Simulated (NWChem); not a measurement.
**GeH₂O₂: energy and gradient calculation (part 1 of 3)**

System: GeH₂O₂.
Method: MP2/def2-SVPD, RHF (NWChem 7.3.0).

The geometry comes from this level: PBE0-D4/def2-TZVP.

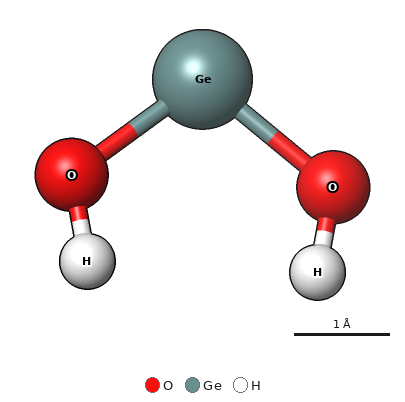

**Figure 1.** The structure as given in the input (ball-and-stick view, seen at a tilt). Sticks mark near contacts. Bond lengths as drawn: Ge–O 1.79 Å and H–O 0.96 Å.

## Key numbers

| quantity | value |
| --- | --- |
| outcome | converged |
| total energy | −2226.554300 hartree |
| SCF energy | −2225.934205 hartree |
| correlation energy | −0.620094 hartree |
| basis functions | 100 |
| largest force | 0.683 eV/Å |
| HOMO of the SCF reference | −10.50 eV |
| LUMO of the SCF reference | 1.38 eV |
| hardware | 1 thread of AMD EPYC (Zen 5), 32 GiB of memory available, shared host |
| wall time | 36 s |
| peak memory | 0.37 GiB |

## Input file
```
start m1
memory total 2200 mb
charge 0
geometry units angstrom noautosym nocenter noautoz
  O    -1.341000   -0.099500   -0.377400
  Ge   -0.316400   -0.895800    0.855300
  O     1.281900   -0.142300    0.570200
  H    -0.940900    0.550800   -0.961500
  H     1.366400    0.513200   -0.127900
end
basis spherical bse
  * library def2-SVPD
end
scf
  thresh 1e-08
  maxiter 80
end
mp2
  freeze core 11
  tight
end
task mp2 gradient
```

Launch command:
```bash
nwchem m1.nw > m1.out
```

## Output
```
Northwest Computational Chemistry Package (NWChem) 7.3.0
             --------------------------------------------------------

           Job information
           ---------------

    nwchem branch   = 7.3.0
    use scalapack   = T
    input           = m1.nw
    prefix          = m1.
    data base       = ./m1.db
    status          = startup
    nproc           =        1

           Memory information
           ------------------

    heap     =     72089600 doubles =      550.0 Mbytes
    stack    =     72089597 doubles =      550.0 Mbytes
    global   =    144179200 doubles =     1100.0 Mbytes (distinct from heap & stack)
    total    =    288358397 doubles =     2200.0 Mbytes
    verify   = yes
    hardfail = no

           Directory information
           ---------------------

  0 permanent = .
  0 scratch   = .

                                NWChem Input Module
                                -------------------

 Scaling coordinates for geometry "geometry" by  1.889725989
 (inverse scale =  0.529177249)

                             Geometry "geometry" -> ""
                             -------------------------

 Output coordinates in angstroms (scale by  1.889725989 to convert to a.u.)

  No.       Tag          Charge          X              Y              Z
 ---- ---------------- ---------- -------------- -------------- --------------
    1 O                    8.0000    -1.34100000    -0.09950000    -0.37740000
    2 Ge                  32.0000    -0.31640000    -0.89580000     0.85530000
    3 O                    8.0000     1.28190000    -0.14230000     0.57020000
    4 H                    1.0000    -0.94090000     0.55080000    -0.96150000
    5 H                    1.0000     1.36640000     0.51320000    -0.12790000

      Atomic Mass
      -----------

      O                 15.994910
      Ge                73.921900
      H                  1.007825

 Effective nuclear repulsion energy (a.u.)     189.6620973557

            Nuclear Dipole moment (a.u.)
            ----------------------------
        X                 Y               Z
 ---------------- ---------------- ----------------
   -19.2224817284   -55.8149467987    52.5770902899

            XYZ format geometry
            -------------------
     5
 geometry
 O                    -1.34100000    -0.09950000    -0.37740000
 Ge                   -0.31640000    -0.89580000     0.85530000
 O                     1.28190000    -0.14230000     0.57020000
 H                    -0.94090000     0.55080000    -0.96150000
 H                     1.36640000     0.51320000    -0.12790000

 ==============================================================================
                                internuclear distances
 ------------------------------------------------------------------------------
       center one      |      center two      | atomic units |  angstroms
 ------------------------------------------------------------------------------
    2 Ge               |   1 O                |     3.38227  |     1.78982
    3 O                |   2 Ge               |     3.38235  |     1.78986
    4 H                |   1 O                |     1.81664  |     0.96132
    5 H                |   3 O                |     1.81666  |     0.96133
 ------------------------------------------------------------------------------
                         number of included internuclear distances:          4
 ==============================================================================

 ==============================================================================
                                 internuclear angles
 ------------------------------------------------------------------------------
        center 1       |       center 2       |       center 3       |  degrees
 ------------------------------------------------------------------------------
    2 Ge               |   1 O                |   4 H                |   118.76
    1 O                |   2 Ge               |   3 O                |   102.37
    2 Ge               |   3 O                |   5 H                |   118.76
 ------------------------------------------------------------------------------
                            number of included internuclear angles:          3
 ==============================================================================

 Summary of "ao basis" -> "" (spherical)
 ------------------------------------------------------------------------------
       Tag                 Description            Shells   Functions and Types
 ---------------- ------------------------------  ------  ---------------------
 *                         def2-SVPD                  on all atoms

                      Basis "ao basis" -> "ao basis" (spherical)
                      -----
  [basis functions not shown]

 Summary of "ao basis" -> "ao basis" (spherical)
 ------------------------------------------------------------------------------
       Tag                 Description            Shells   Functions and Types
 ---------------- ------------------------------  ------  ---------------------
 O                         def2-SVPD                 9       23   4s3p2d
 Ge                        def2-SVPD                14       38   6s4p4d
 H                         def2-SVPD                 4        8   2s2p

                                 NWChem SCF Module
                                 -----------------

  ao basis        = "ao basis"
  functions       =   100
  atoms           =     5
  closed shells   =    25
  open shells     =     0
  charge          =   0.00
  wavefunction    = RHF
  input vectors   = atomic
  output vectors  = ./m1.movecs
  use symmetry    = F
  symmetry adapt  = F

 Summary of "ao basis" -> "ao basis" (spherical)
 ------------------------------------------------------------------------------
       Tag                 Description            Shells   Functions and Types
 ---------------- ------------------------------  ------  ---------------------
 O                         def2-SVPD                 9       23   4s3p2d
 Ge                        def2-SVPD                14       38   6s4p4d
 H                         def2-SVPD                 4        8   2s2p

 Forming initial guess at       0.0s

      Superposition of Atomic Density Guess
      -------------------------------------

 Sum of atomic energies:       -2225.43077062

      Non-variational initial energy
      ------------------------------

 Total energy =   -2225.904840
 1-e energy   =   -3479.458820
 2-e energy   =    1063.891882
 HOMO         =      -0.307671
 LUMO         =      -0.025407

 Starting SCF solution at       0.4s

 ----------------------------------------------
         Quadratically convergent ROHF

 Convergence threshold     :          1.000E-08
 Maximum no. of iterations :           80
 Final Fock-matrix accuracy:          1.000E-10
 ----------------------------------------------

              iter       energy          gnorm     gmax       time
             ----- ------------------- --------- --------- --------
                 1    -2225.8387303327  1.33D+00  3.37D-01      1.0
                 2    -2225.9265795606  2.68D-01  4.85D-02      2.3
                 3    -2225.9341182668  2.53D-02  4.86D-03      4.1
                 4    -2225.9342052570  2.39D-04  6.47D-05      7.1
                 5    -2225.9342052656  2.84D-08  8.35D-09     11.9
                 6    -2225.9342052656  6.33D-10  1.15D-10     14.2

       Final RHF  results
       ------------------

         Total SCF energy =  -2225.934205265580
      One-electron energy =  -3481.304130468423
      Two-electron energy =   1065.707827847132
 Nuclear repulsion energy =    189.662097355711

        Time for solution =     13.9s

             Final eigenvalues
             -----------------

              1
    1 -405.2312
    2  -52.1546
    3  -46.2558
    4  -46.2545
    5  -46.2538
    6  -20.5663
    7  -20.5662
    8   -7.2134
    9   -5.1914
   10   -5.1882
   11   -5.1845
   12   -1.6684
   13   -1.6668
   14   -1.6648
   15   -1.6600
   16   -1.6556
   17   -1.3205
   18   -1.2913
   19   -0.7460
   20   -0.6872
   21   -0.5998
   22   -0.5323
   23   -0.5065
   24   -0.4995
   25   -0.3859
   26    0.0506
   27    0.0738
   28    0.1086
   29    0.1098
   30    0.1523
   31    0.1561
   32    0.1840
   33    0.1862
   34    0.2168
   35    0.2190

                       ROHF Final Molecular Orbital Analysis
                       -------------------------------------

 Vector   16  Occ=2.000000D+00  E=-1.655612D+00
              MO Center= -3.2D-01, -9.0D-01,  8.6D-01, r^2= 1.9D-01
   Bfn.  Coefficient  Atom+Function         Bfn.  Coefficient  Atom+Function
  ----- ------------  ---------------      ----- ------------  ---------------
    43      0.584959  2 Ge d -1              46      0.414350  2 Ge d  2
    45     -0.329935  2 Ge d  1              42     -0.226871  2 Ge d -2
    44     -0.201802  2 Ge d  0              48      0.194267  2 Ge d -1

 Vector   17  Occ=2.000000D+00  E=-1.320501D+00
              MO Center= -1.1D-02, -6.8D-02,  4.4D-02, r^2= 2.1D+00
   Bfn.  Coefficient  Atom+Function         Bfn.  Coefficient  Atom+Function
  ----- ------------  ---------------      ----- ------------  ---------------
     2      0.385785  1 O  s                 63      0.385556  3 O  s
     3      0.253569  1 O  s                 64      0.253415  3 O  s
     1      0.196420  1 O  s                 62      0.196304  3 O  s

 Vector   18  Occ=2.000000D+00  E=-1.291273D+00
              MO Center= -5.2D-03, -5.7D-02,  3.4D-02, r^2= 2.3D+00
   Bfn.  Coefficient  Atom+Function         Bfn.  Coefficient  Atom+Function
  ----- ------------  ---------------      ----- ------------  ---------------
     2      0.396999  1 O  s                 63     -0.397224  3 O  s
     3      0.270301  1 O  s                 64     -0.270452  3 O  s
     1      0.201855  1 O  s                 62     -0.201969  3 O  s
    85      0.150455  4 H  s                 93     -0.150538  5 H  s

 Vector   19  Occ=2.000000D+00  E=-7.460159D-01
              MO Center= -6.1D-02, -2.0D-01,  1.8D-01, r^2= 2.4D+00
   Bfn.  Coefficient  Atom+Function         Bfn.  Coefficient  Atom+Function
  ----- ------------  ---------------      ----- ------------  ---------------
    27      0.462959  2 Ge s                 26     -0.290364  2 Ge s
     7      0.240020  1 O  pz                85     -0.223992  4 H  s
    93     -0.223931  5 H  s                 28     -0.219480  2 Ge s
     6     -0.207436  1 O  py                67     -0.203929  3 O  py
    66     -0.181980  3 O  px                68      0.163549  3 O  pz

 Vector   20  Occ=2.000000D+00  E=-6.872080D-01
              MO Center= -2.2D-02, -1.0D-01,  7.7D-02, r^2= 2.5D+00
   Bfn.  Coefficient  Atom+Function         Bfn.  Coefficient  Atom+Function
  ----- ------------  ---------------      ----- ------------  ---------------
    85      0.258986  4 H  s                 93     -0.259027  5 H  s
     7     -0.252311  1 O  pz                 6      0.247515  1 O  py
    67     -0.246671  3 O  py                68      0.232588  3 O  pz

 Vector   21  Occ=2.000000D+00  E=-5.998213D-01
              MO Center= -3.5D-02, -1.4D-01,  1.1D-01, r^2= 2.7D+00
   Bfn.  Coefficient  Atom+Function         Bfn.  Coefficient  Atom+Function
  ----- ------------  ---------------      ----- ------------  ---------------
     5      0.361140  1 O  px                66     -0.282919  3 O  px
     8      0.248403  1 O  px                27      0.223630  2 Ge s
    68     -0.219760  3 O  pz                69     -0.202322  3 O  px
     3     -0.169251  1 O  s                 64     -0.169247  3 O  s

 Vector   22  Occ=2.000000D+00  E=-5.322617D-01
              MO Center= -4.3D-02, -1.6D-01,  1.3D-01, r^2= 2.5D+00
   Bfn.  Coefficient  Atom+Function         Bfn.  Coefficient  Atom+Function
  ----- ------------  ---------------      ----- ------------  ---------------
     6      0.294074  1 O  py                67      0.293956  3 O  py
     7      0.265355  1 O  pz                68      0.265022  3 O  pz
     9      0.226037  1 O  py                70      0.225945  3 O  py
    10      0.203959  1 O  pz                71      0.203710  3 O  pz

 Vector   23  Occ=2.000000D+00  E=-5.064981D-01
              MO Center= -3.3D-02, -1.3D-01,  1.1D-01, r^2= 2.8D+00
   Bfn.  Coefficient  Atom+Function         Bfn.  Coefficient  Atom+Function
  ----- ------------  ---------------      ----- ------------  ---------------
     5      0.415882  1 O  px                66      0.400463  3 O  px
     8      0.322152  1 O  px                69      0.313337  3 O  px
    68      0.168059  3 O  pz

 Vector   24  Occ=2.000000D+00  E=-4.994664D-01
              MO Center= -2.9D-02, -1.2D-01,  9.7D-02, r^2= 2.6D+00
   Bfn.  Coefficient  Atom+Function         Bfn.  Coefficient  Atom+Function
  ----- ------------  ---------------      ----- ------------  ---------------
     6      0.313371  1 O  py                67     -0.313527  3 O  py
     7      0.283151  1 O  pz                68     -0.282043  3 O  pz
     9      0.244675  1 O  py                70     -0.244795  3 O  py
    10      0.221112  1 O  pz                71     -0.220240  3 O  pz

 Vector   25  Occ=2.000000D+00  E=-3.858986D-01
              MO Center= -4.1D-01, -1.1D+00,  1.1D+00, r^2= 2.2D+00
   Bfn.  Coefficient  Atom+Function         Bfn.  Coefficient  Atom+Function
  ----- ------------  ---------------      ----- ------------  ---------------
    27      0.586123  2 Ge s                 28      0.495904  2 Ge s
    26     -0.351829  2 Ge s                 37     -0.203947  2 Ge py
    38      0.199865  2 Ge pz                66      0.159196  3 O  px

 Vector   26  Occ=0.000000D+00  E= 5.060442D-02
              MO Center= -3.8D-01, -1.1D+00,  1.0D+00, r^2= 3.6D+00
   Bfn.  Coefficient  Atom+Function         Bfn.  Coefficient  Atom+Function
  ----- ------------  ---------------      ----- ------------  ---------------
    40      0.439026  2 Ge py                41      0.396863  2 Ge pz
    37      0.243542  2 Ge py                38      0.220159  2 Ge pz
    59      0.189040  2 Ge d  0

 Vector   27  Occ=0.000000D+00  E= 7.379943D-02
              MO Center=  2.2D-01,  5.6D-01, -5.7D-01, r^2= 8.4D+00
   Bfn.  Coefficient  Atom+Function         Bfn.  Coefficient  Atom+Function
  ----- ------------  ---------------      ----- ------------  ---------------
    29      2.219607  2 Ge s                 86     -0.880057  4 H  s
    94     -0.880069  5 H  s                 13     -0.852987  1 O  pz
    12      0.808040  1 O  py                73      0.802268  3 O  py
    74     -0.725300  3 O  pz                72      0.474911  3 O  px
     4     -0.411226  1 O  s                 65     -0.411170  3 O  s

 Vector   28  Occ=0.000000D+00  E= 1.085727D-01
              MO Center= -5.5D-01, -1.5D+00,  1.5D+00, r^2= 1.0D+01
   Bfn.  Coefficient  Atom+Function         Bfn.  Coefficient  Atom+Function
  ----- ------------  ---------------      ----- ------------  ---------------
    29      3.803458  2 Ge s                  4     -2.195933  1 O  s
    65     -2.199565  3 O  s                 28     -1.402433  2 Ge s
    86      0.886703  4 H  s                 94      0.888164  5 H  s
    40      0.595907  2 Ge py                41     -0.583618  2 Ge pz
    11     -0.498321  1 O  px                74      0.367303  3 O  pz
```
